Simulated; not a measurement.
# Atoms in TiS₂

TiS₂ in the cubic space group Fm3̄m, a = 5.993 Å. Cell and atoms were relaxed with PBE.

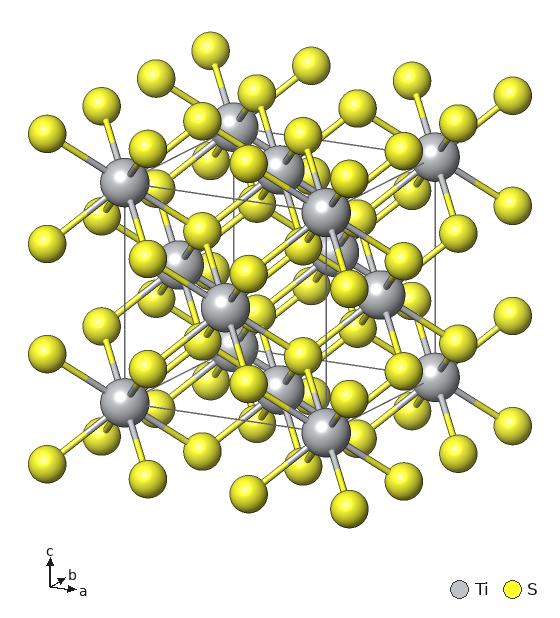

Thin lines mark the conventional cell. Atoms beyond the cell are drawn where they complete the neighbours of those inside.

## Questions

1. By how many S atoms is Ti surrounded, and in which shape?
2. And seen from S: to which atoms is it bound?
3. Which formula do these two numbers give?

## Answers

1. Eight S, at the corners of a regular cube, 2.60 Å away.
2. To four Ti.
3. Each Ti has 8 bonds to S and each S has 4 to Ti, so there are 8/4 = 2 S for each Ti: TiS₂.

This arrangement was built for the calculation; it isn't taken from a measured crystal.

Cost of the run (cell relaxation, PBE, TiS2, 3 atoms, k-mesh 10×10×10, cutoff 420 eV): 2.1 s of wall time on 4 threads of Arm Neoverse V1, shared host.
